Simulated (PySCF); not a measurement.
Run report: C₆H₁₄O, NMR shielding calculation

The run: NMR shielding calculation of C₆H₁₄O. Method and program: GIAO PBE0/6-31G* NMR shielding, non-relativistic, gas phase (PySCF 2.14.0).

The geometry comes from this level: GFN2-xTB. Figures and captions count atoms from 1; the log counts them from 0 in places.

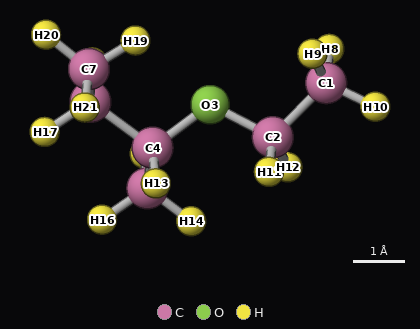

*The structure as given in the input (ball-and-stick view, seen at a tilt; atoms are numbered from 1 in the order of the input).*

Bond lengths as drawn: C–C 1.52 to 1.53 Å, C–H 1.09 to 1.10 Å and C–O 1.41 to 1.42 Å.

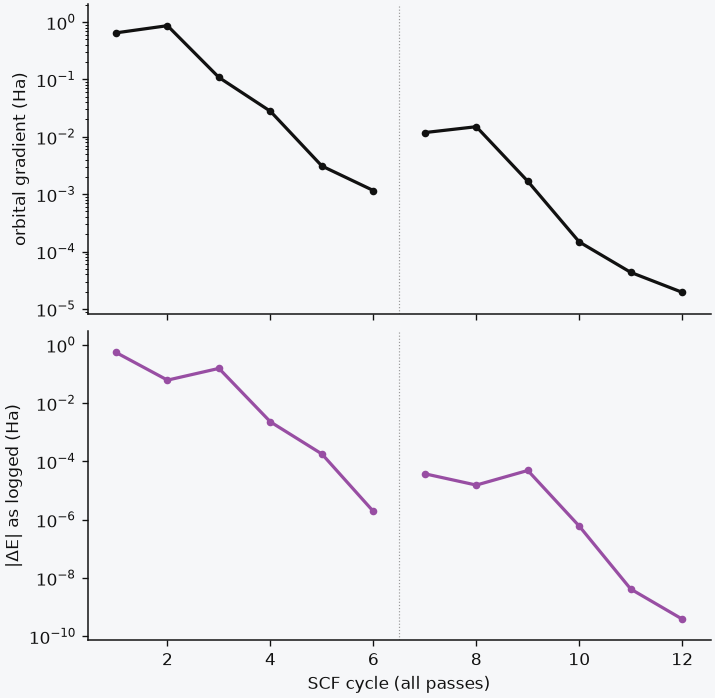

*Convergence of the self-consistent field: orbital gradient and size of the energy change against the SCF cycle. The dotted line marks the change from a coarse to the final integration grid.*

The first 6 cycles use a coarse grid, the final grid takes over at cycle 7, and the field converges after 12 cycles in all.

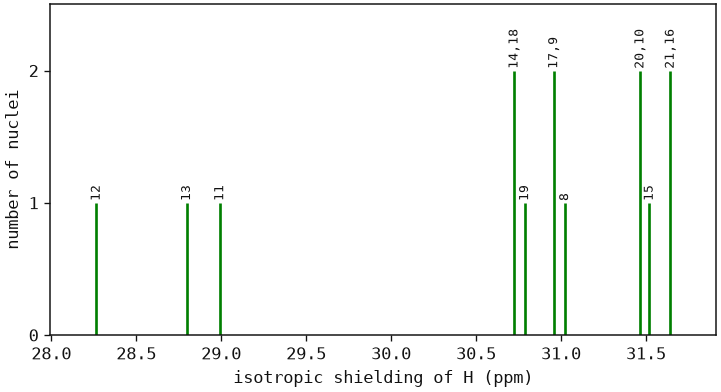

*Isotropic shieldings of the hydrogen nuclei in this fixed geometry, labelled by atom number; shielding grows to the right, so chemical shift grows to the left.*

The least shielded is H12 (28.3 ppm), the most shielded H16 (31.6 ppm).

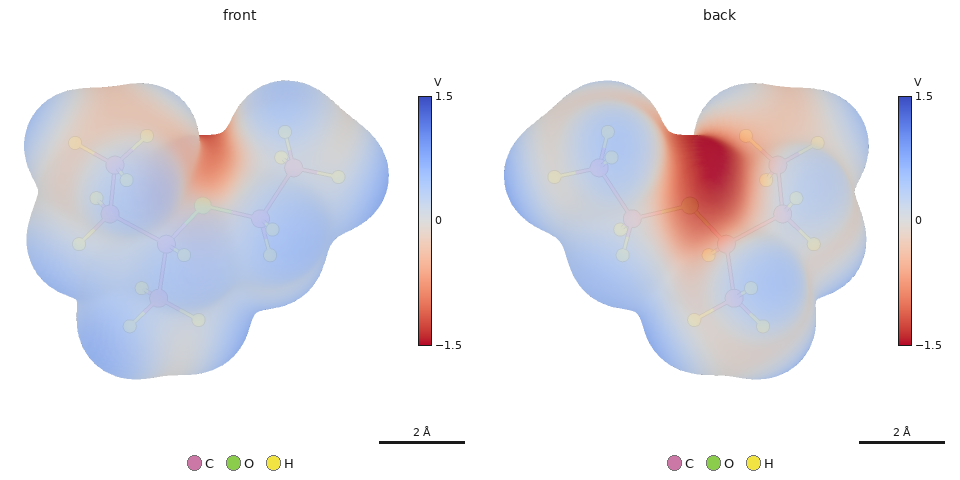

*The molecular electrostatic potential painted on the density surface at 0.002 e/bohr³, seen at a tilt and from behind; red is negative and blue positive.*

Its dipole moment is 1.01 D.

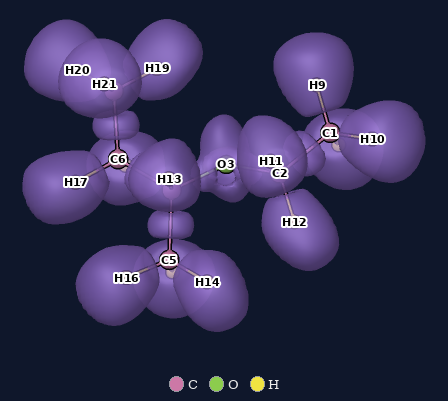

*Isosurface of the electron localisation function at 0.75 (purple), seen face on. Core shells and regions of very low density are left out.*

Along the contacts the grid gives the following. C–C (1.52 Å): the ELF peaks at about 0.95 between the atoms, which marks a shared electron pair.

These pictures come from the run below.

The input:
```
{"job": {"kind": "nmr", "xc": "PBE0", "basis": "6-31G*", "pop": false}, "charge": 0, "multiplicity": 1}
C     -2.659955    -1.149059    -0.237696
C     -1.776556    -0.021099     0.273411
O     -0.487198    -0.189414    -0.265471
C      0.523436     0.626201     0.297065
C      0.429244     2.078517    -0.181498
C      1.864733     0.004678    -0.104396
C      2.074676    -1.360543     0.537833
H     -2.693292    -1.123191    -1.323206
H     -2.254746    -2.108581     0.072057
H     -3.666824    -1.040542     0.156216
H     -1.729117    -0.043824     1.374411
H     -2.203859     0.947648    -0.027312
H      0.428347     0.607461     1.397792
H     -0.518065     2.523190     0.114120
H      0.508982     2.114087    -1.265393
H      1.234338     2.664654     0.253675
H      2.669579     0.682119     0.185571
H      1.873494    -0.098890    -1.190243
H      1.253517    -2.020500     0.272240
H      3.005925    -1.803186     0.193225
H      2.114422    -1.272783     1.621830
```

The first line tells a small driver script what to run in PySCF; the rest is the geometry in Å.

Command:
```bash
OMP_NUM_THREADS=1 python <driver script> task.json out
```

Output:
```
coarse grid: 16288 points
cycle   1  E = -311.8727685285  dE =  5.427e-01  |g| = 6.464e-01  |ddm| = 3.753e+00
cycle   2  E = -311.8118795602  dE =  6.089e-02  |g| = 8.623e-01  |ddm| = 1.582e+00
cycle   3  E = -311.9660127466  dE = -1.541e-01  |g| = 1.080e-01  |ddm| = 1.008e+00
cycle   4  E = -311.9682639989  dE = -2.251e-03  |g| = 2.779e-02  |ddm| = 1.046e-01
cycle   5  E = -311.9684420441  dE = -1.780e-04  |g| = 3.091e-03  |ddm| = 2.655e-02
cycle   6  E = -311.9684439470  dE = -1.903e-06  |g| = 1.156e-03  |ddm| = 3.703e-03
final grid: 153664 points
cycle   7  E = -311.9074124573  dE = -3.722e-05  |g| = 1.183e-02  |ddm| = 2.653e-02
cycle   8  E = -311.9073972140  dE =  1.524e-05  |g| = 1.497e-02  |ddm| = 2.211e-02
cycle   9  E = -311.9074456094  dE = -4.840e-05  |g| = 1.676e-03  |ddm| = 1.207e-02
cycle  10  E = -311.9074462035  dE = -5.941e-07  |g| = 1.469e-04  |ddm| = 1.820e-03
cycle  11  E = -311.9074462076  dE = -4.121e-09  |g| = 4.336e-05  |ddm| = 1.835e-04
cycle  12  E = -311.9074462080  dE = -3.837e-10  |g| = 1.947e-05  |ddm| = 5.994e-05
converged SCF energy = -311.9074462080

GIAO shielding tensors (ppm)
atom      isotropic    diamagn.    paramagn.     s11        s22        s33       span
  0 C      179.127     248.377     -69.251    164.709    178.168    194.503     29.794
  1 C      131.948     241.450    -109.503    100.725    118.703    176.415     75.691
  2 O      279.354     392.497    -113.143    235.381    285.223    317.459     82.078
  3 C      119.116     237.750    -118.634    100.365    103.276    153.708     53.342
  4 C      175.869     250.450     -74.581    159.490    173.398    194.718     35.228
  5 C      163.434     245.315     -81.881    149.492    159.182    181.626     32.134
  6 C      182.836     247.681     -64.846    169.982    183.237    195.288     25.307
  7 H       31.021      29.967       1.054     27.171     29.550     36.344      9.173
  8 H       30.964      30.015       0.949     26.975     30.001     35.916      8.941
  9 H       31.465      29.093       2.373     27.545     28.841     38.010     10.465
 10 H       28.991      30.536      -1.545     24.869     28.769     33.335      8.467
 11 H       28.264      30.618      -2.354     22.710     29.441     32.642      9.932
 12 H       28.796      31.416      -2.620     26.920     28.285     31.182      4.262
 13 H       30.722      31.110      -0.388     25.673     30.488     36.006     10.334
 14 H       31.519      31.055       0.465     28.591     29.556     36.411      7.820
 15 H       31.650      30.897       0.753     27.577     29.825     37.547      9.971
 16 H       30.949      31.240      -0.291     25.506     31.504     35.837     10.331
 17 H       30.725      31.213      -0.489     27.050     30.604     34.519      7.469
 18 H       30.786      30.632       0.154     25.531     31.495     35.331      9.801
 19 H       31.463      29.573       1.891     26.876     28.983     38.531     11.656
 20 H       31.636      30.452       1.184     27.804     29.582     37.522      9.718
```

Key numbers:

- outcome: converged
- total energy: −311.907446 hartree
- HOMO: −6.96 eV
- LUMO: 2.76 eV
- dipole moment: 1.01 D
- isotropic shielding, C: 119.1 to 182.8 ppm
- isotropic shielding, O: 279.4 ppm
- isotropic shielding, H: 28.3 to 31.6 ppm
- hardware: 1 CPU thread, shared host
- wall time: 21 s
- peak memory: 0.66 GiB

Settings chosen away from the usual ones: PBE0/6-31G*.

Hardware used: one thread of Arm Neoverse V1. The machine was shared with other jobs.
